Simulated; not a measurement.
SiN3H5: molecular dynamics (part 1 of 4)

The run: molecular dynamics of SiN3H5. Method and program: RKS PBE0-D4/def2-SVP.

It belongs to a series of runs on one base structure; here: dynamics from the last frame of an earlier run. Figures and captions count atoms from 1; the log counts them from 0 in places.

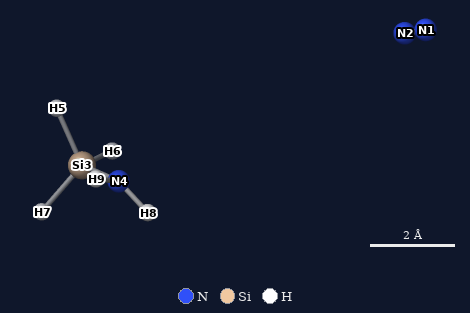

Fig. 1: The starting structure (ball-and-stick view, seen at a tilt; atoms are numbered from 1 in the order of the input).

## Summary

```tsv
quantity	value
outcome	finished
mean temperature over the second half	306 K
trajectory	400 steps, 200 fs
ensemble	nve
temperature in the input	200.0 K
time step	0.5 fs
potential energy (last step)	−12414.8772 eV
mean-field energy (last step)	−12414.8043 eV
largest force (length of the vector) (last step)	3.033 eV/Å
hardware	2 threads of Arm Neoverse N1, 16 GiB of memory available, shared host
wall time	13 min (CPU time 25 min)
peak memory	0.15 GiB
```

So short a trajectory is not equilibrated.

## Input file
```yaml
crystal:
  periodic: [false, false, false]
  atoms:
    - { symbol: "N", position_ang: [-0.627971, -0.02731, -6.329613] }
    - { symbol: "N", position_ang: [-0.871725, 0.658051, -5.518804] }
    - { symbol: Si, position_ang: [0.501849, 0.195121, 2.99355] }
    - { symbol: "N", position_ang: [0.419528, -1.070894, 1.933622] }
    - { symbol: H, position_ang: [1.857135, 0.842033, 2.784673] }
    - { symbol: H, position_ang: [-0.337674, 1.40922, 2.73736] }
    - { symbol: H, position_ang: [0.212799, -0.313493, 4.374629] }
    - { symbol: H, position_ang: [-0.38931, -1.637206, 1.645338] }
    - { symbol: H, position_ang: [1.208819, -1.712069, 2.026025] }
basis:
  gaussian: { orbitals: def2-SVP }
hamiltonian:
  xc: pbe0
  dispersion: d4
md:
  timestep: 0.5
  n_steps: 400
  ensemble: nve
  temperature: 200.0
  initial_velocities: maxwell_boltzmann
  seed: 888569
```

Run as:
```bash
dft run input.yaml --threads 2 --pin off --max-ram 3072MiB --backend cpu --events-out ev --progress --plain --runs-dir out
```

## Output
```
Engine: dft, aarch64-unknown-linux-gnu
Functional definition: PBE0
  parameter a = 0.25
  parameter kappa = 0.804
  parameter beta = 0.06672455060314922
  exchange = (1 - a)*pbe_x(kappa = kappa, mu = beta*pi^2/3) + a*exact_x
  correlation = pbe_c(beta = beta)
921 factors; integrals over basis functions are off by at most 4.2e-4 eV
mean field evaluation 1: about -12409.7823 eV, gradient 5.0e1 eV
mean field evaluation 2: about -12405.9642 eV, gradient 6.3e1 eV
mean field evaluation 4: about -12414.7593 eV, gradient 9.4e-1 eV
mean field evaluation 8: about -12414.8229 eV, gradient 8.3e-2 eV
mean field -12414.82291391 eV, -456.2363270171 hartree, gradient 6.4e-6 eV, S^2 0.000000; 0 other end points of the search recorded, 0 dependent functions left out
the calculation of the forces begins
reference -12414.82294431 eV, -456.2363281343 hartree; 20, 20 occupied and 65, 65 virtual orbitals, 921 factors
md step     0: t =     0.00 fs  T =   200.0 K  F+E_penalty+E_count = -12414.89531585 eV  E_kin = 0.180964 eV  conserved = -12414.71435185 eV  (24 SCF iters)
these checks for a lower state are left out or cut short: starts, cluster_reference, orbital_swaps, neighbouring_geometries, increment
921 factors; integrals over basis functions are off by at most 4.3e-4 eV
mean field evaluation 16: about -12414.7553 eV, gradient 5.9e-1 eV
mean field -12414.81808742 eV, -456.2361496468 hartree, gradient 2.1e-5 eV, S^2 0.000000; 0 other end points of the search recorded, 0 dependent functions left out
the calculation of the forces begins
reference -12414.81811785 eV, -456.2361507651 hartree; 20, 20 occupied and 65, 65 virtual orbitals, 921 factors
md step     1: t =     0.50 fs  T =   194.9 K  F+E_penalty+E_count = -12414.89050642 eV  E_kin = 0.176326 eV  conserved = -12414.71418068 eV  (23 SCF iters)
[... from here on the SCF iterations and repeated set-up lines of each step are left out, up to the last step ...]
md step     2: t =     1.00 fs  T =   191.7 K  F+E_penalty+E_count = -12414.88746548 eV  E_kin = 0.173427 eV  conserved = -12414.71403865 eV  (24 SCF iters)
md step     3: t =     1.50 fs  T =   192.8 K  F+E_penalty+E_count = -12414.88838146 eV  E_kin = 0.174430 eV  conserved = -12414.71395163 eV  (23 SCF iters)
md step     4: t =     2.00 fs  T =   199.7 K  F+E_penalty+E_count = -12414.89460282 eV  E_kin = 0.180678 eV  conserved = -12414.71392504 eV  (24 SCF iters)
md step     5: t =     2.50 fs  T =   212.9 K  F+E_penalty+E_count = -12414.90656003 eV  E_kin = 0.192617 eV  conserved = -12414.71394319 eV  (23 SCF iters)
md step     6: t =     3.00 fs  T =   232.1 K  F+E_penalty+E_count = -12414.92399249 eV  E_kin = 0.210010 eV  conserved = -12414.71398220 eV  (29 SCF iters)
md step     7: t =     3.50 fs  T =   256.7 K  F+E_penalty+E_count = -12414.94630373 eV  E_kin = 0.232278 eV  conserved = -12414.71402556 eV  (28 SCF iters)
md step     8: t =     4.00 fs  T =   285.9 K  F+E_penalty+E_count = -12414.97279337 eV  E_kin = 0.258715 eV  conserved = -12414.71407855 eV  (29 SCF iters)
md step     9: t =     4.50 fs  T =   318.7 K  F+E_penalty+E_count = -12415.00256607 eV  E_kin = 0.288400 eV  conserved = -12414.71416572 eV  (29 SCF iters)
md step    10: t =     5.00 fs  T =   353.5 K  F+E_penalty+E_count = -12415.03416728 eV  E_kin = 0.319858 eV  conserved = -12414.71430917 eV  (29 SCF iters)
md step    11: t =     5.50 fs  T =   387.7 K  F+E_penalty+E_count = -12415.06527477 eV  E_kin = 0.350772 eV  conserved = -12414.71450275 eV  (29 SCF iters, 3 dispersion substeps)
md step    12: t =     6.00 fs  T =   417.9 K  F+E_penalty+E_count = -12415.09282170 eV  E_kin = 0.378117 eV  conserved = -12414.71470427 eV  (27 SCF iters, 3 dispersion substeps)
md step    13: t =     6.50 fs  T =   440.7 K  F+E_penalty+E_count = -12415.11364955 eV  E_kin = 0.398793 eV  conserved = -12414.71485625 eV  (27 SCF iters, 3 dispersion substeps)
md step    14: t =     7.00 fs  T =   453.7 K  F+E_penalty+E_count = -12415.12539500 eV  E_kin = 0.410479 eV  conserved = -12414.71491552 eV  (28 SCF iters, 3 dispersion substeps)
md step    15: t =     7.50 fs  T =   455.7 K  F+E_penalty+E_count = -12415.12716900 eV  E_kin = 0.412300 eV  conserved = -12414.71486891 eV  (28 SCF iters, 3 dispersion substeps)
md step    16: t =     8.00 fs  T =   447.6 K  F+E_penalty+E_count = -12415.11976258 eV  E_kin = 0.405029 eV  conserved = -12414.71473405 eV  (28 SCF iters, 3 dispersion substeps)
md step    17: t =     8.50 fs  T =   431.9 K  F+E_penalty+E_count = -12415.10537944 eV  E_kin = 0.390834 eV  conserved = -12414.71454499 eV  (24 SCF iters, 3 dispersion substeps)
md step    18: t =     9.00 fs  T =   411.9 K  F+E_penalty+E_count = -12415.08708050 eV  E_kin = 0.372738 eV  conserved = -12414.71434281 eV  (28 SCF iters, 3 dispersion substeps)
md step    19: t =     9.50 fs  T =   391.2 K  F+E_penalty+E_count = -12415.06811445 eV  E_kin = 0.353946 eV  conserved = -12414.71416846 eV  (28 SCF iters, 3 dispersion substeps)
md step    20: t =    10.00 fs  T =   372.7 K  F+E_penalty+E_count = -12415.05125501 eV  E_kin = 0.337198 eV  conserved = -12414.71405690 eV  (27 SCF iters, 3 dispersion substeps)
md step    21: t =    10.50 fs  T =   358.3 K  F+E_penalty+E_count = -12415.03824161 eV  E_kin = 0.324209 eV  conserved = -12414.71403218 eV  (28 SCF iters, 3 dispersion substeps)
md step    22: t =    11.00 fs  T =   348.5 K  F+E_penalty+E_count = -12415.02943898 eV  E_kin = 0.315345 eV  conserved = -12414.71409359 eV  (29 SCF iters, 3 dispersion substeps)
md step    23: t =    11.50 fs  T =   342.2 K  F+E_penalty+E_count = -12415.02387528 eV  E_kin = 0.309664 eV  conserved = -12414.71421145 eV  (29 SCF iters, 3 dispersion substeps)
md step    24: t =    12.00 fs  T =   337.5 K  F+E_penalty+E_count = -12415.01972275 eV  E_kin = 0.305389 eV  conserved = -12414.71433405 eV  (28 SCF iters, 3 dispersion substeps)
md step    25: t =    12.50 fs  T =   332.3 K  F+E_penalty+E_count = -12415.01509192 eV  E_kin = 0.300681 eV  conserved = -12414.71441090 eV  (29 SCF iters, 3 dispersion substeps)
md step    26: t =    13.00 fs  T =   325.3 K  F+E_penalty+E_count = -12415.00878503 eV  E_kin = 0.294365 eV  conserved = -12414.71442017 eV  (29 SCF iters, 3 dispersion substeps)
md step    27: t =    13.50 fs  T =   316.3 K  F+E_penalty+E_count = -12415.00060950 eV  E_kin = 0.286229 eV  conserved = -12414.71438013 eV  (27 SCF iters, 3 dispersion substeps)
md step    28: t =    14.00 fs  T =   305.9 K  F+E_penalty+E_count = -12414.99109773 eV  E_kin = 0.276765 eV  conserved = -12414.71433276 eV  (28 SCF iters, 3 dispersion substeps)
md step    29: t =    14.50 fs  T =   294.6 K  F+E_penalty+E_count = -12414.98088509 eV  E_kin = 0.266574 eV  conserved = -12414.71431091 eV  (29 SCF iters, 3 dispersion substeps)
md step    30: t =    15.00 fs  T =   282.8 K  F+E_penalty+E_count = -12414.97022765 eV  E_kin = 0.255911 eV  conserved = -12414.71431674 eV  (28 SCF iters, 3 dispersion substeps)
md step    31: t =    15.50 fs  T =   270.4 K  F+E_penalty+E_count = -12414.95897856 eV  E_kin = 0.244653 eV  conserved = -12414.71432520 eV  (29 SCF iters, 3 dispersion substeps)
md step    32: t =    16.00 fs  T =   257.1 K  F+E_penalty+E_count = -12414.94695722 eV  E_kin = 0.232647 eV  conserved = -12414.71430980 eV  (29 SCF iters, 3 dispersion substeps)
md step    33: t =    16.50 fs  T =   243.3 K  F+E_penalty+E_count = -12414.93436828 eV  E_kin = 0.220110 eV  conserved = -12414.71425786 eV  (29 SCF iters)
md step    34: t =    17.00 fs  T =   229.7 K  F+E_penalty+E_count = -12414.92199607 eV  E_kin = 0.207820 eV  conserved = -12414.71417656 eV  (24 SCF iters)
md step    35: t =    17.50 fs  T =   217.7 K  F+E_penalty+E_count = -12414.91109814 eV  E_kin = 0.197013 eV  conserved = -12414.71408535 eV  (29 SCF iters)
md step    36: t =    18.00 fs  T =   209.0 K  F+E_penalty+E_count = -12414.90309809 eV  E_kin = 0.189091 eV  conserved = -12414.71400681 eV  (29 SCF iters)
md step    37: t =    18.50 fs  T =   204.7 K  F+E_penalty+E_count = -12414.89922086 eV  E_kin = 0.185261 eV  conserved = -12414.71395992 eV  (29 SCF iters)
md step    38: t =    19.00 fs  T =   205.8 K  F+E_penalty+E_count = -12414.90018238 eV  E_kin = 0.186226 eV  conserved = -12414.71395635 eV  (29 SCF iters)
md step    39: t =    19.50 fs  T =   212.2 K  F+E_penalty+E_count = -12414.90600483 eV  E_kin = 0.192008 eV  conserved = -12414.71399726 eV  (29 SCF iters)
md step    40: t =    20.00 fs  T =   223.2 K  F+E_penalty+E_count = -12414.91600762 eV  E_kin = 0.201936 eV  conserved = -12414.71407147 eV  (28 SCF iters)
md step    41: t =    20.50 fs  T =   237.4 K  F+E_penalty+E_count = -12414.92899743 eV  E_kin = 0.214841 eV  conserved = -12414.71415692 eV  (29 SCF iters)
md step    42: t =    21.00 fs  T =   253.5 K  F+E_penalty+E_count = -12414.94362638 eV  E_kin = 0.229399 eV  conserved = -12414.71422720 eV  (29 SCF iters)
md step    43: t =    21.50 fs  T =   270.3 K  F+E_penalty+E_count = -12414.95880200 eV  E_kin = 0.244538 eV  conserved = -12414.71426421 eV  (29 SCF iters)
md step    44: t =    22.00 fs  T =   287.0 K  F+E_penalty+E_count = -12414.97395278 eV  E_kin = 0.259681 eV  conserved = -12414.71427219 eV  (29 SCF iters)
md step    45: t =    22.50 fs  T =   303.6 K  F+E_penalty+E_count = -12414.98895777 eV  E_kin = 0.274681 eV  conserved = -12414.71427687 eV  (29 SCF iters)
md step    46: t =    23.00 fs  T =   319.9 K  F+E_penalty+E_count = -12415.00373353 eV  E_kin = 0.289421 eV  conserved = -12414.71431262 eV  (28 SCF iters)
md step    47: t =    23.50 fs  T =   335.2 K  F+E_penalty+E_count = -12415.01772027 eV  E_kin = 0.303327 eV  conserved = -12414.71439283 eV  (29 SCF iters)
md step    48: t =    24.00 fs  T =   348.3 K  F+E_penalty+E_count = -12415.02968418 eV  E_kin = 0.315191 eV  conserved = -12414.71449315 eV  (29 SCF iters)
md step    49: t =    24.50 fs  T =   357.6 K  F+E_penalty+E_count = -12415.03808216 eV  E_kin = 0.323519 eV  conserved = -12414.71456333 eV  (29 SCF iters)
md step    50: t =    25.00 fs  T =   361.7 K  F+E_penalty+E_count = -12415.04182399 eV  E_kin = 0.327265 eV  conserved = -12414.71455883 eV  (28 SCF iters)
md step    51: t =    25.50 fs  T =   360.8 K  F+E_penalty+E_count = -12415.04095597 eV  E_kin = 0.326486 eV  conserved = -12414.71446980 eV  (25 SCF iters)
md step    52: t =    26.00 fs  T =   356.4 K  F+E_penalty+E_count = -12415.03683202 eV  E_kin = 0.322506 eV  conserved = -12414.71432607 eV  (29 SCF iters)
md step    53: t =    26.50 fs  T =   350.9 K  F+E_penalty+E_count = -12415.03168043 eV  E_kin = 0.317501 eV  conserved = -12414.71417984 eV  (28 SCF iters)
md step    54: t =    27.00 fs  T =   346.7 K  F+E_penalty+E_count = -12415.02780850 eV  E_kin = 0.313727 eV  conserved = -12414.71408172 eV  (24 SCF iters)
md step    55: t =    27.50 fs  T =   345.6 K  F+E_penalty+E_count = -12415.02680610 eV  E_kin = 0.312743 eV  conserved = -12414.71406348 eV  (23 SCF iters)
md step    56: t =    28.00 fs  T =   348.0 K  F+E_penalty+E_count = -12415.02902151 eV  E_kin = 0.314889 eV  conserved = -12414.71413240 eV  (29 SCF iters)
md step    57: t =    28.50 fs  T =   352.7 K  F+E_penalty+E_count = -12415.03342068 eV  E_kin = 0.319148 eV  conserved = -12414.71427253 eV  (29 SCF iters)
md step    58: t =    29.00 fs  T =   357.4 K  F+E_penalty+E_count = -12415.03782570 eV  E_kin = 0.323377 eV  conserved = -12414.71444856 eV  (28 SCF iters)
md step    59: t =    29.50 fs  T =   359.0 K  F+E_penalty+E_count = -12415.03947602 eV  E_kin = 0.324865 eV  conserved = -12414.71461133 eV  (28 SCF iters)
md step    60: t =    30.00 fs  T =   354.9 K  F+E_penalty+E_count = -12415.03581639 eV  E_kin = 0.321108 eV  conserved = -12414.71470823 eV  (27 SCF iters)
md step    61: t =    30.50 fs  T =   343.3 K  F+E_penalty+E_count = -12415.02533727 eV  E_kin = 0.310639 eV  conserved = -12414.71469840 eV  (27 SCF iters)
md step    62: t =    31.00 fs  T =   324.5 K  F+E_penalty+E_count = -12415.00820103 eV  E_kin = 0.293627 eV  conserved = -12414.71457377 eV  (27 SCF iters)
md step    63: t =    31.50 fs  T =   300.6 K  F+E_penalty+E_count = -12414.98635033 eV  E_kin = 0.271980 eV  conserved = -12414.71436985 eV  (27 SCF iters)
md step    64: t =    32.00 fs  T =   275.0 K  F+E_penalty+E_count = -12414.96295264 eV  E_kin = 0.248798 eV  conserved = -12414.71415426 eV  (28 SCF iters)
md step    65: t =    32.50 fs  T =   251.3 K  F+E_penalty+E_count = -12414.94136724 eV  E_kin = 0.227375 eV  conserved = -12414.71399227 eV  (29 SCF iters, 3 dispersion substeps)
md step    66: t =    33.00 fs  T =   232.3 K  F+E_penalty+E_count = -12414.92414149 eV  E_kin = 0.210228 eV  conserved = -12414.71391393 eV  (29 SCF iters, 3 dispersion substeps)
md step    67: t =    33.50 fs  T =   219.5 K  F+E_penalty+E_count = -12414.91253968 eV  E_kin = 0.198635 eV  conserved = -12414.71390441 eV  (29 SCF iters, 3 dispersion substeps)
md step    68: t =    34.00 fs  T =   213.1 K  F+E_penalty+E_count = -12414.90674918 eV  E_kin = 0.192824 eV  conserved = -12414.71392519 eV  (29 SCF iters, 3 dispersion substeps)
md step    69: t =    34.50 fs  T =   212.8 K  F+E_penalty+E_count = -12414.90645567 eV  E_kin = 0.192510 eV  conserved = -12414.71394521 eV  (29 SCF iters, 3 dispersion substeps)
md step    70: t =    35.00 fs  T =   218.1 K  F+E_penalty+E_count = -12414.91132032 eV  E_kin = 0.197361 eV  conserved = -12414.71395964 eV  (24 SCF iters, 3 dispersion substeps)
md step    71: t =    35.50 fs  T =   228.9 K  F+E_penalty+E_count = -12414.92107624 eV  E_kin = 0.207090 eV  conserved = -12414.71398583 eV  (23 SCF iters, 3 dispersion substeps)
md step    72: t =    36.00 fs  T =   244.5 K  F+E_penalty+E_count = -12414.93527979 eV  E_kin = 0.221231 eV  conserved = -12414.71404923 eV  (24 SCF iters, 3 dispersion substeps)
md step    73: t =    36.50 fs  T =   263.9 K  F+E_penalty+E_count = -12414.95293774 eV  E_kin = 0.238775 eV  conserved = -12414.71416313 eV  (24 SCF iters, 3 dispersion substeps)
md step    74: t =    37.00 fs  T =   285.1 K  F+E_penalty+E_count = -12414.97227881 eV  E_kin = 0.257954 eV  conserved = -12414.71432506 eV  (24 SCF iters, 3 dispersion substeps)
md step    75: t =    37.50 fs  T =   305.4 K  F+E_penalty+E_count = -12414.99081421 eV  E_kin = 0.276307 eV  conserved = -12414.71450704 eV  (23 SCF iters, 3 dispersion substeps)
md step    76: t =    38.00 fs  T =   321.7 K  F+E_penalty+E_count = -12415.00576550 eV  E_kin = 0.291102 eV  conserved = -12414.71466354 eV  (29 SCF iters, 3 dispersion substeps)
md step    77: t =    38.50 fs  T =   331.6 K  F+E_penalty+E_count = -12415.01478205 eV  E_kin = 0.300042 eV  conserved = -12414.71474049 eV  (29 SCF iters, 3 dispersion substeps)
md step    78: t =    39.00 fs  T =   333.9 K  F+E_penalty+E_count = -12415.01678078 eV  E_kin = 0.302088 eV  conserved = -12414.71469285 eV  (29 SCF iters, 3 dispersion substeps)
md step    79: t =    39.50 fs  T =   329.5 K  F+E_penalty+E_count = -12415.01262500 eV  E_kin = 0.298117 eV  conserved = -12414.71450758 eV  (29 SCF iters, 3 dispersion substeps)
md step    80: t =    40.00 fs  T =   321.7 K  F+E_penalty+E_count = -12415.00529783 eV  E_kin = 0.291076 eV  conserved = -12414.71422187 eV  (29 SCF iters, 3 dispersion substeps)
md step    81: t =    40.50 fs  T =   315.4 K  F+E_penalty+E_count = -12414.99929939 eV  E_kin = 0.285375 eV  conserved = -12414.71392432 eV  (24 SCF iters, 3 dispersion substeps)
md step    82: t =    41.00 fs  T =   315.6 K  F+E_penalty+E_count = -12414.99926750 eV  E_kin = 0.285540 eV  conserved = -12414.71372785 eV  (23 SCF iters, 3 dispersion substeps)
md step    83: t =    41.50 fs  T =   325.5 K  F+E_penalty+E_count = -12415.00824671 eV  E_kin = 0.294527 eV  conserved = -12414.71371959 eV  (23 SCF iters, 3 dispersion substeps)
md step    84: t =    42.00 fs  T =   345.3 K  F+E_penalty+E_count = -12415.02636351 eV  E_kin = 0.312448 eV  conserved = -12414.71391520 eV  (23 SCF iters, 3 dispersion substeps)
md step    85: t =    42.50 fs  T =   371.7 K  F+E_penalty+E_count = -12415.05058934 eV  E_kin = 0.336342 eV  conserved = -12414.71424752 eV  (28 SCF iters, 3 dispersion substeps)
```
